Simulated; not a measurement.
# BaCS3 (built on the sites of a database entry of BaCO3): a soft mode frozen in, part 2 of 2

Aim: this structure of BaCS3 (built on the sites of a database entry of BaCO3) is to be tested for unstable modes, and one is followed downhill.

DFT PBEsol, scalar-relativistic, plane waves, PAW.

So far, highest frequency on the path or at a solved wavevector (cm⁻¹): step 2 (the dispersion) 943. Also lowest frequency on the path (cm⁻¹): step 2 -54.9.

The structure was built from a prototype and need not be the compound's stable phase.

## 5. Energy along the mode, all amplitudes (two of the runs are shown above)

An imaginary frequency means negative curvature, so the energy should fall and then rise again as anharmonic terms take over.

Numbers from this step:

```yaml
depth_at_the_lowest_point_sampled: 4.046 meV/atom
largest_atomic_shift_at_that_point: 0.32 Å
```

Energy from the parent against largest atomic shift:

| largest atomic shift (Å) | energy from the parent (meV/atom) |
| --- | --- |
| 0.000 | 0 |
| 0.040 | -0.184 |
| 0.080 | -0.713 |
| 0.140 | -1.98 |
| 0.220 | -3.83 |
| 0.320 | -4.05 |
| 0.450 | 6.04 |

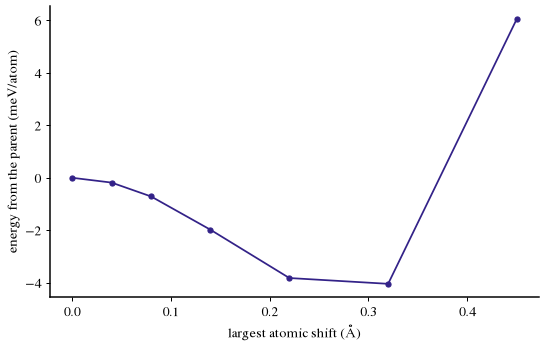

Energy from the parent, plotted against largest atomic shift.

Displacement at unit largest shift by atom:

| atom | x (Å) | y (Å) | z (Å) | size |
| --- | --- | --- | --- | --- |
| Ba1 | -0.213 | 0.369 | 0.000 | 0.426 |
| Ba2 | 0.213 | -0.369 | 0.000 | 0.426 |
| C3 | 0.324 | -0.562 | 0.000 | 0.649 |
| C4 | -0.324 | 0.562 | 0.000 | 0.649 |
| S5 | 0.296 | -0.512 | 0.000 | 0.591 |
| S6 | -0.296 | 0.512 | 0.000 | 0.591 |
| S7 | 0.353 | -0.545 | 0.760 | 1.000 |
| S8 | -0.353 | 0.545 | -0.760 | 1.000 |
| S9 | 0.296 | -0.578 | -0.760 | 1.000 |
| S10 | -0.296 | 0.578 | 0.760 | 1.000 |

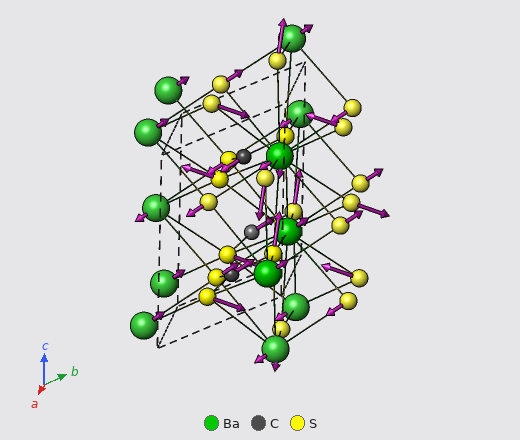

Displacement at unit largest shift as arrows, the longest 1.000 Å. Some periodic images of atoms are drawn too.

The lowest of the steps tried is at 0.32 Å, 4.05 meV/atom below the parent; the bottom of the well need not coincide with a step.

## 6. Relaxing from the distorted cell

Starting from the lowest point found, all atoms and the cell are let go, so that strain and other modes of the same symmetry can join in.

The input, input.yaml:

```yaml
crystal:
  lattice:
    - [6.4782006351, 0.0, 0.0]
    - [3.2391003176, 5.6102863208, 0.0]
    - [0.0, 3.7401908806, 6.0941768097]
  atoms:
    - { symbol: Ba, position: [0.0318092463, 0.9153330465, 0.1585731216] }
    - { symbol: Ba, position: [0.5739061681, 0.8732361247, 0.6585731216] }
    - { symbol: C, position: [0.2577469431, 0.5165567192, 0.6770890132] }
    - { symbol: C, position: [0.6936457324, 0.5806579299, 0.1770890132] }
    - { symbol: S, position: [0.0985247198, 0.374682438, 0.665446445] }
    - { symbol: S, position: [0.5401288829, 0.4330782748, 0.165446445] }
    - { symbol: S, position: [0.5730877811, 0.3461698849, 0.7053745308] }
    - { symbol: S, position: [-0.0195020967, 0.4615908279, 0.1255183592] }
    - { symbol: S, position: [0.0871091871, 0.8549795441, 0.6255183592] }
    - { symbol: S, position: [0.5515444156, 0.8677132503, 0.2053745308] }
kpoints:
  mp_grid: { grid: [6, 6, 6] }
hamiltonian:
  xc: pbesol
scf:
  occupations: { method: fixed }
output:
  forces: true
  stress: true
  eigenvalues: true
relax:
  adjacent_minimum: "off"
  f_tol: 0.002
  max_steps: 120
  cell: { stress_tol: 0.03 }
```

The run is started by

```sh
$ dft run input.yaml --threads 8 --pin off --max-ram 14336MiB --backend cpu --events-out ev --progress --plain --runs-dir out
```

Numbers of over 12 decimals in the logs are rounded to 6 here.

The log of the run:

```text
[...]
Crystal: 10 atoms, lattice volume = 221.490 Å³
Basis set: ecut = 420 eV, 4323 PW (Γ), exchange–correlation on 90×90×96 points (8 copies of the dense FFT grid, shifted against one another)
Bands: 42, of which v1, the nominal top of the filled ones, is band 32 counted from 1 (31 counted from 0)
Symmetry: 2 space group operations
[...]
k-points: 68 of 216 (time reversal used)
[...]
SCF iter   1: F=—  HF=-17535.551856 eV  |F-HF|=—  |Δ(HF+E_count)|=         —  Δρ=4.98e-3  dr2=7.90e-2  ethr=1.77e-3  ⟨swp⟩=4.6  Hψ=11266  notcnv=0  defer=532
[...]
SCF iter   8: F=-17535.530308 eV  HF=-17535.530308 eV  |F-HF|=2.46e-9  |Δ(HF+E_count)|=   1.14e-8  Δρ=1.84e-6  dr2=1.09e-8  ethr=1.56e-10  ⟨swp⟩=4.9  Hψ=9647  notcnv=0
SCF 1 converged in 8 iterations: F = -17535.530308 eV  dr2 = 1.09e-8
[...]
relax step   1: F+E_penalty+E_count = -17535.53030786 eV  Δ(F+E_penalty+E_count) = +0.000e0 eV  max|allowed force component| = 4.135e-1 eV/Å  Δτ_max = 0.0000 Å  P = -0.366 GPa  Ω = 221.490 Å³  (8 SCF iters, dr2 threshold 1.00e-7 eV, accepted)
Crystal: 10 atoms, lattice volume = 226.107 Å³
Basis set: ecut = 420 eV, 4413 PW (Γ), exchange–correlation on 90×90×96 points (8 copies of the dense FFT grid, shifted against one another)
[...]
iter 1 solved again at ethr=4.10e-4 eV; its pass at ethr=3.10e-3 eV (dr2=2.62e-1 eV) is discarded
[...]
SCF iter   7: F=-17535.567625 eV  HF=-17535.567625 eV  |F-HF|=2.47e-7  |Δ(HF+E_count)|=   4.76e-7  Δρ=1.05e-5  dr2=2.89e-7  ethr=1.56e-9  ⟨swp⟩=15.4  Hψ=20746  notcnv=0
SCF 2 converged in 7 iterations: F = -17535.567625 eV  dr2 = 2.89e-7
relax step   2: F+E_penalty+E_count = -17535.56762517 eV  Δ(F+E_penalty+E_count) = -3.732e-2 eV  max|allowed force component| = 3.396e-1 eV/Å  Δτ_max = 0.1341 Å  P = -0.603 GPa  Ω = 226.107 Å³  energy of the carried Pulay correction = -1.460e-3 eV  (7 SCF iters, dr2 threshold 1.00e-6 eV, accepted)
Crystal: 10 atoms, lattice volume = 226.782 Å³
Basis set: ecut = 420 eV, 4437 PW (Γ), exchange–correlation on 90×90×96 points (8 copies of the dense FFT grid, shifted against one another)
[...]
SCF iter   6: F=-17535.584253 eV  HF=-17535.584253 eV  |F-HF|=1.27e-7  |Δ(HF+E_count)|=   1.13e-6  Δρ=1.28e-5  dr2=7.25e-7  ethr=1.56e-9  ⟨swp⟩=15.1  Hψ=21224  notcnv=0
SCF 3 converged in 6 iterations: F = -17535.584253 eV  dr2 = 7.25e-7
relax step   3: F+E_penalty+E_count = -17535.58425345 eV  Δ(F+E_penalty+E_count) = -1.663e-2 eV  max|allowed force component| = 3.729e-1 eV/Å  Δτ_max = 0.0659 Å  P = -0.400 GPa  Ω = 226.782 Å³  energy of the carried Pulay correction = -1.671e-3 eV  (6 SCF iters, dr2 threshold 1.00e-6 eV, accepted)
[... from here on, the SCF cycles and remarks between the steps are left out ...]
relax step   4: F+E_penalty+E_count = -17535.60140459 eV  Δ(F+E_penalty+E_count) = -1.715e-2 eV  max|allowed force component| = 2.235e-1 eV/Å  Δτ_max = 0.1055 Å  P = -0.471 GPa  Ω = 228.141 Å³  energy of the carried Pulay correction = -2.094e-3 eV  (6 SCF iters, dr2 threshold 1.00e-6 eV, accepted)
relax step   5: F+E_penalty+E_count = -17535.61421078 eV  Δ(F+E_penalty+E_count) = -1.281e-2 eV  max|allowed force component| = 1.325e-1 eV/Å  Δτ_max = 0.0384 Å  P = -0.246 GPa  Ω = 227.895 Å³  energy of the carried Pulay correction = -2.018e-3 eV  (6 SCF iters, dr2 threshold 1.00e-6 eV, accepted)
relax step   6: F+E_penalty+E_count = -17535.62034001 eV  Δ(F+E_penalty+E_count) = -6.129e-3 eV  max|allowed force component| = 1.063e-1 eV/Å  Δτ_max = 0.0234 Å  P = -0.101 GPa  Ω = 227.431 Å³  energy of the carried Pulay correction = -1.874e-3 eV  (5 SCF iters, dr2 threshold 1.00e-6 eV, accepted)
relax step   7: F+E_penalty+E_count = -17535.62913654 eV  Δ(F+E_penalty+E_count) = -8.797e-3 eV  max|allowed force component| = 6.700e-2 eV/Å  Δτ_max = 0.0171 Å  P = +0.012 GPa  Ω = 226.042 Å³  energy of the carried Pulay correction = -1.440e-3 eV  (6 SCF iters, dr2 threshold 7.06e-7 eV, accepted)
relax step   8: F+E_penalty+E_count = -17535.63447330 eV  Δ(F+E_penalty+E_count) = -5.337e-3 eV  max|allowed force component| = 2.750e-2 eV/Å  Δτ_max = 0.0262 Å  P = +0.100 GPa  Ω = 223.958 Å³  energy of the carried Pulay correction = -7.844e-4 eV  (6 SCF iters, dr2 threshold 2.81e-7 eV, accepted)
relax step   9: F+E_penalty+E_count = -17535.63488119 eV  Δ(F+E_penalty+E_count) = -4.079e-4 eV  max|allowed force component| = 2.784e-2 eV/Å  Δτ_max = 0.0057 Å  P = +0.039 GPa  Ω = 224.492 Å³  energy of the carried Pulay correction = -9.528e-4 eV  (6 SCF iters, dr2 threshold 5.48e-8 eV, accepted)
relax step  10: F+E_penalty+E_count = -17535.63495656 eV  Δ(F+E_penalty+E_count) = -7.537e-5 eV  max|allowed force component| = 6.303e-3 eV/Å  Δτ_max = 0.0080 Å  P = -0.016 GPa  Ω = 224.946 Å³  energy of the carried Pulay correction = -1.096e-3 eV  (6 SCF iters, dr2 threshold 4.84e-8 eV, accepted)
relax step  11: F+E_penalty+E_count = -17535.63502675 eV  Δ(F+E_penalty+E_count) = -7.019e-5 eV  max|allowed force component| = 1.631e-2 eV/Å  Δτ_max = 0.0061 Å  P = +0.019 GPa  Ω = 224.572 Å³  energy of the carried Pulay correction = -9.781e-4 eV  (7 SCF iters, dr2 threshold 2.48e-9 eV, rejected (line search))
relax step  12: F+E_penalty+E_count = -17535.63498713 eV  Δ(F+E_penalty+E_count) = -3.056e-5 eV  max|allowed force component| = 2.233e-2 eV/Å  Δτ_max = 0.0030 Å  P = -0.002 GPa  Ω = 224.788 Å³  energy of the carried Pulay correction = -1.046e-3 eV  (9 SCF iters, rejected (line search))
relax step  13: F+E_penalty+E_count = -17535.63502001 eV  Δ(F+E_penalty+E_count) = -6.345e-5 eV  max|allowed force component| = 2.395e-3 eV/Å  Δτ_max = 0.0015 Å  P = -0.004 GPa  Ω = 224.838 Å³  energy of the carried Pulay correction = -1.062e-3 eV  (8 SCF iters, accepted)
relax step  14: F+E_penalty+E_count = -17535.63504900 eV  Δ(F+E_penalty+E_count) = -2.899e-5 eV  max|allowed force component| = 1.112e-3 eV/Å  Δτ_max = 0.0021 Å  P = -0.001 GPa  Ω = 224.774 Å³  energy of the carried Pulay correction = -1.042e-3 eV  (7 SCF iters, dr2 threshold 3.59e-10 eV, accepted)
relax step  15: F+E_penalty+E_count = -17535.64034656 eV  Δ(F+E_penalty+E_count) = -5.298e-3 eV  max|allowed force component| = 1.425e-3 eV/Å  Δτ_max = 0.0000 Å  P = +0.028 GPa  Ω = 224.774 Å³  stress off target by 8.95e-2 GPa  SCF on the basis re-selected at this cell (its energy is not comparable with the rows above)  (6 SCF iters)
relax step  16: F+E_penalty+E_count = -17535.64056379 eV  Δ(F+E_penalty+E_count) = -2.172e-4 eV  max|allowed force component| = 1.833e-2 eV/Å  Δτ_max = 0.0052 Å  P = +0.023 GPa  Ω = 224.698 Å³  energy of the carried Pulay correction = +2.314e-5 eV  (6 SCF iters, dr2 threshold 2.00e-8 eV, accepted)
relax step  17: F+E_penalty+E_count = -17535.64058647 eV  Δ(F+E_penalty+E_count) = -2.267e-5 eV  max|allowed force component| = 2.942e-3 eV/Å  Δτ_max = 0.0042 Å  P = +0.001 GPa  Ω = 224.958 Å³  energy of the carried Pulay correction = -5.749e-5 eV  (5 SCF iters, dr2 threshold 2.10e-8 eV, accepted)
relax step  18: F+E_penalty+E_count = -17535.64058115 eV  Δ(F+E_penalty+E_count) = +5.315e-6 eV  max|allowed force component| = 5.464e-3 eV/Å  Δτ_max = 0.0019 Å  P = +0.003 GPa  Ω = 224.951 Å³  energy of the carried Pulay correction = -5.371e-5 eV  (6 SCF iters, dr2 threshold 5.41e-10 eV, rejected (line search))
relax step  19: F+E_penalty+E_count = -17535.64058718 eV  Δ(F+E_penalty+E_count) = -7.089e-7 eV  max|allowed force component| = 5.954e-3 eV/Å  Δτ_max = 0.0010 Å  P = +0.002 GPa  Ω = 224.968 Å³  energy of the carried Pulay correction = -5.978e-5 eV  (7 SCF iters, accepted)
relax step  20: F+E_penalty+E_count = -17535.64056337 eV  Δ(F+E_penalty+E_count) = +2.381e-5 eV  max|allowed force component| = 5.709e-3 eV/Å  Δτ_max = 0.0014 Å  P = -0.003 GPa  Ω = 225.036 Å³  energy of the carried Pulay correction = -8.055e-5 eV  (6 SCF iters, dr2 threshold 2.22e-9 eV, rejected (line search))
relax step  21: F+E_penalty+E_count = -17535.64058563 eV  Δ(F+E_penalty+E_count) = +1.542e-6 eV  max|allowed force component| = 2.459e-4 eV/Å  Δτ_max = 0.0005 Å  P = +0.000 GPa  Ω = 224.990 Å³  energy of the carried Pulay correction = -6.667e-5 eV  (7 SCF iters, accepted)
[...]
SCF iter   1: F=—  HF=-17535.640758 eV  |F-HF|=—  |Δ(HF+E_count)|=         —  Δρ=7.84e-6  dr2=1.68e-8  ethr=8.70e-7  ⟨swp⟩=3.0  Hψ=17917  notcnv=0  defer=544
eigensolver tolerance schedule: the retry pair's looser diagonalisation over-reported the residual by 33213.06 of it (diagonalisation noise at an unbounded share of the residual, at the tolerance the schedule requests for it); recorded, not acted on — ethr = c·dr2/N_el stays at c = 1.0e-1
[...]
SCF iter   2: F=—  HF=-17535.640678 eV  |F-HF|=—  |Δ(HF+E_count)|=   8.04e-5  Δρ=4.14e-6  dr2=4.66e-9  ethr=2.62e-11  ⟨swp⟩=3.9  Hψ=7152  notcnv=0  defer=543
[...]
SCF iter   4: F=-17535.640678 eV  HF=-17535.640678 eV  |F-HF|=7.28e-12  |Δ(HF+E_count)|=   3.99e-9  Δρ=8.72e-8  dr2=2.15e-11  ethr=1.00e-12  ⟨swp⟩=15.3  Hψ=21130  notcnv=0
SCF 22 converged in 4 iterations: F = -17535.640678 eV  dr2 = 2.15e-11
relax step  22: F+E_penalty+E_count = -17535.64067790 eV  Δ(F+E_penalty+E_count) = -9.227e-5 eV  max|allowed force component| = 2.447e-4 eV/Å  Δτ_max = 0.0000 Å  P = +0.000 GPa  Ω = 224.990 Å³  stress off target by 3.06e-3 GPa  SCF on the basis re-selected at this cell (its energy is not comparable with the rows above)  (4 SCF iters)
[...]
SCF converged after 4 iterations
Free energy (F): -17535.640678 eV
[...]
Internal energy: -17535.640678 eV  (E = F + TS)
E sigma→0 (E₀):  -17535.640678 eV
Fermi energy:    6.141743 eV
[...]
--- Forces (eV/Å), atoms counted from 1 ---
  atom   1  Ba    -0.00003464    -0.00005432     0.00010359
  atom   2  Ba    -0.00006436    -0.00000284     0.00010359
  atom   3  C      0.00024464    -0.00000147    -0.00007819
  atom   4  C      0.00012104     0.00021260    -0.00007819
  atom   5  S      0.00003571    -0.00002532    -0.00002554
  atom   6  S     -0.00000407     0.00004359    -0.00002554
  atom   7  S     -0.00015695     0.00006399     0.00004156
  atom   8  S     -0.00002031    -0.00010198    -0.00004042
  atom   9  S     -0.00009847     0.00003340    -0.00004042
  atom  10  S     -0.00002306    -0.00016792     0.00004156
  max |Σ_I F_I| component: 2.00e-6 eV/Å
--- Stress (GPa, compression-positive) ---
       -0.000346      -0.000197       0.002025
       -0.000197      -0.000118       0.001169
        0.002025       0.001169       0.001501
  P = ⅓ Tr σ = 0.0003 GPa (0.003 kbar)
--- Band table (eV; the first three rows and the last of 68) ---
  k-point 0: bands = [... 28 lower, 5.3745, 5.7780, 5.8493, 6.1417, 7.5063, 8.4025, 9.0110, 9.1126, ... 6 higher]
  k-point 1: bands = [... 28 lower, 5.3346, 5.6594, 5.8823, 6.1340, 7.5818, 8.1917, 9.0661, 9.0912, ... 6 higher]
  k-point 2: bands = [... 28 lower, 5.2447, 5.4168, 5.9528, 6.0957, 7.7076, 7.9018, 9.0459, 9.1658, ... 6 higher]
  k-point 67: bands = [... 28 lower, 4.9258, 5.1943, 5.2354, 5.9037, 8.0600, 8.4828, 9.8381, 9.9039, ... 6 higher]
--- Relaxed structure (20 steps of the walk, 16 accepted, 2 SCFs on fresh bases) ---
  F+E_penalty+E_count = -17535.64067790 eV   max|allowed force component| = 2.447e-4 eV/Å   (the final SCF, on the basis selected at the relaxed cell)
  cell:  # Å, volume = 224.9902 Å³
    - [6.428282, -0.029798, 0.360298]
    - [3.188336, 5.581954, 0.360298]
    - [0.321736, 3.926922, 6.399153]
  atoms:
    - { symbol: Ba, position: [0.013614, 0.937343, 0.157030] }
    - { symbol: Ba, position: [0.594373, 0.856584, 0.657030] }
    - { symbol: C, position: [0.273776, 0.501187, 0.675831] }
    - { symbol: C, position: [0.677018, 0.597945, 0.175831] }
    - { symbol: S, position: [0.111545, 0.361982, 0.657882] }
    - { symbol: S, position: [0.519864, 0.453663, 0.157882] }
    - { symbol: S, position: [0.585834, 0.315474, 0.725451] }
    - { symbol: S, position: [-0.040293, 0.495538, 0.115808] }
    - { symbol: S, position: [0.111346, 0.843899, 0.615808] }
    - { symbol: S, position: [0.540924, 0.860383, 0.225451] }
```

It took 5.8 min on 8 threads of Arm Neoverse N1, shared host; peak memory 1.1 GiB.

Relaxation path:

| step | energy less that of the first step (eV) | largest force component (eV/Å) | pressure (GPa) | volume (Å³) |
| --- | --- | --- | --- | --- |
| 1 | 0.0000 | 0.4135 | -0.37 | 221.49 |
| 2 | -0.0373 | 0.3396 | -0.60 | 226.11 |
| 3 | -0.0539 | 0.3729 | -0.40 | 226.78 |
| 4 | -0.0711 | 0.2235 | -0.47 | 228.14 |
| 5 | -0.0839 | 0.1325 | -0.25 | 227.89 |
| 6 | -0.0900 | 0.1063 | -0.10 | 227.43 |
| 7 | -0.0988 | 0.0670 | 0.01 | 226.04 |
| 8 | -0.1042 | 0.0275 | 0.10 | 223.96 |
| 9 | -0.1046 | 0.0278 | 0.04 | 224.49 |
| 10 | -0.1046 | 0.0063 | -0.02 | 224.95 |
| 11 | -0.1047 | 0.0163 | 0.02 | 224.57 |
| 12 | -0.1047 | 0.0223 | 0.00 | 224.79 |
| 13 | -0.1047 | 0.0024 | 0.00 | 224.84 |
| 14 | -0.1047 | 0.0011 | 0.00 | 224.77 |
| 15* | -0.1100 | 0.0014 | 0.03 | 224.77 |
| 16 | -0.1103 | 0.0183 | 0.02 | 224.70 |
| 17 | -0.1103 | 0.0029 | 0.00 | 224.96 |
| 18 | -0.1103 | 0.0055 | 0.00 | 224.95 |
| 19 | -0.1103 | 0.0060 | 0.00 | 224.97 |
| 20 | -0.1103 | 0.0057 | 0.00 | 225.04 |
| 21 | -0.1103 | 0.0002 | 0.00 | 224.99 |
| 22* | -0.1104 | 0.0002 | 0.00 | 224.99 |

Relaxation steps marked * repeat the geometry before them on a plane-wave basis chosen anew for their cell, so energy and pressure can jump there. Relaxation steps 11, 12, 18, 20 were tried and not accepted.

The run keeps the 2 symmetry operations that it works with, so distortions that break them were not tested.

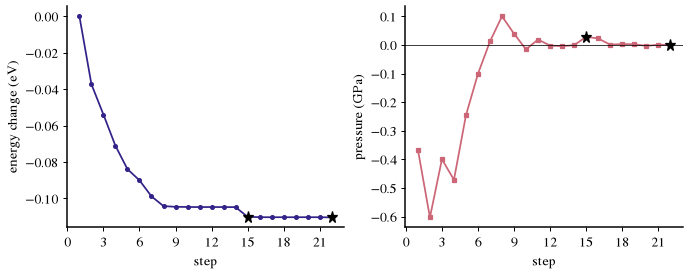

Energy and pressure along the relaxation. Stars mark steps on a basis chosen anew.

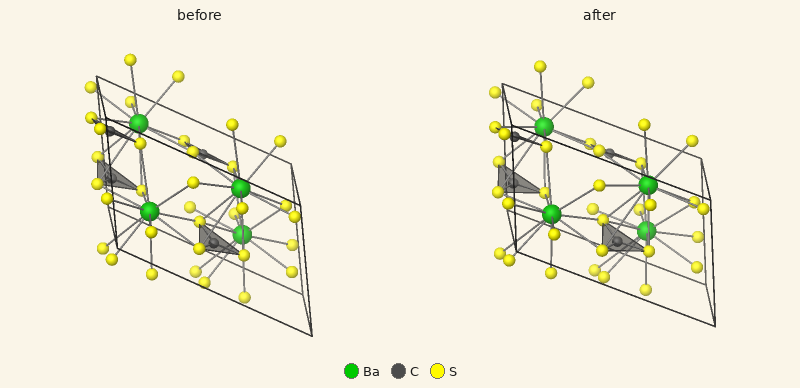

The structure before and after the relaxation, drawn at the same scale.

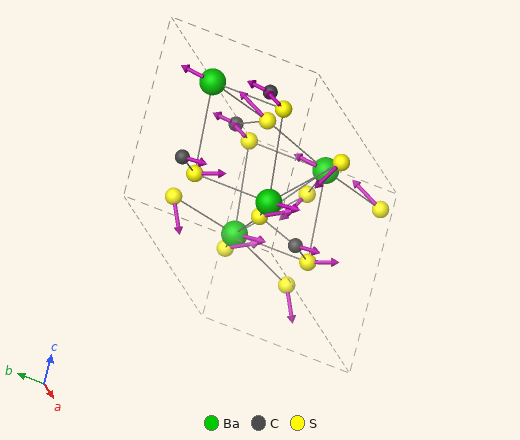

Displacements in the relaxation, exaggerated, measured against the changing cell; the longest in the cell stands for 0.16 Å.

| cell as run | before | after | change |
| --- | --- | --- | --- |
| a (Å) | 6.478 | 6.438 | -0.6 % |
| b (Å) | 6.478 | 6.438 | -0.6 % |
| c (Å) | 7.150 | 7.515 | +5.1 % |
| α (°) | 63.06 | 58.54 | -7.2 % |
| β (°) | 90.00 | 84.95 | -5.6 % |
| γ (°) | 60.00 | 60.43 | +0.7 % |
| volume (Å³/atom) | 22.15 | 22.50 | +1.6 % |

The atoms that moved most (Å, as changes of fractional coordinates times the final cell):

| atom | dx | dy | dz | length |
| --- | --- | --- | --- | --- |
| S9 | 0.117 | -0.101 | -0.057 | 0.165 |
| S8 | -0.029 | 0.152 | -0.057 | 0.165 |
| S10 | -0.085 | 0.038 | 0.122 | 0.154 |
| S7 | -0.009 | -0.093 | 0.122 | 0.154 |
| Ba2 | 0.078 | -0.100 | -0.008 | 0.127 |
| Ba1 | -0.047 | 0.117 | -0.008 | 0.127 |
| S6 | -0.067 | 0.086 | -0.048 | 0.119 |
| S5 | 0.041 | -0.101 | -0.048 | 0.119 |

Final coordinates:

```xyz
10
Lattice="6.4283 -0.0298 0.3603 3.1883 5.5820 0.3603 0.3217 3.9269 6.3992" Properties=species:S:1:pos:R:3 pbc="T T T"
Ba    3.1266    5.8484    1.3475
Ba    6.7633    7.3438    4.7272
C     3.5753    5.4434    4.6040
C     6.3151    4.0080    1.5845
S     2.0828    4.6007    4.3805
S     4.8391    3.1368    1.3611
S     5.0051    4.5923    4.9670
S     1.3582    3.2220    0.9051
S     3.6045    7.1255    4.2848
S     6.2929    5.6718    1.9476
```

This step gave:

| Quantity | Value |
| --- | --- |
| pressure | 3.46e-4 GPa |
| gap on the k-mesh | 1.365 eV |
| volume per atom | 22.50 Å³ |

The distorted start has space group Cc; the relaxation ends in Cc.

## 7. What came out

```yaml
unstable_mode_of_the_parent: q = (-0.5, -0.5, -0.5), 55i cm⁻¹
depth_at_the_lowest_point_sampled: 4.05 meV/atom
largest_atomic_shift_at_that_point: 0.32 Å
space_group_reached_within_0p01_a: Cc
energy_gained_over_the_parent_first_relaxation_on_the_mesh_of_the_frozen_mode: 15.1 meV/atom
volume_per_atom_phase_reached: 22.5 Å³
gap_on_the_k_mesh_phase_reached: 1.36 eV
```

**Reading.** Along this mode the structure falls into Cc, 15.1 meV/atom below the parent. At the parent's cell the well is 4.046 meV/atom deep on the steps tried, with its lowest point at a shift of 0.32 Å. Relaxing atoms and cell changes the gain by +11.04 meV/atom against the lowest step (energies at zero smearing). Most of the total comes from this relaxation. The modes of the phase reached were not computed on this path. Of the 3 patterns followed to their end from this parent, this one reaches the lowest energy. Each path keeps the symmetry of its pattern, so a lower phase may lie along a pattern not tried. The program warns that the interpolation holds no quadrupole term, so branches close to Γ can be off in this crystal. Spin-orbit coupling is left out, which can matter for the heavy elements here. The starting cell was built on a prototype and not taken from a measurement, so the phase need not exist.

[Logs are printed without paths, hosts, clocks, repeated set-up lines and the standing remarks that a program may print on its own settings, such as how far it seeks lower states.]

[Hosts, paths, dates, database ids (printed as entryN), source tags and the programs' standing remarks are cut or masked in the printed files.]
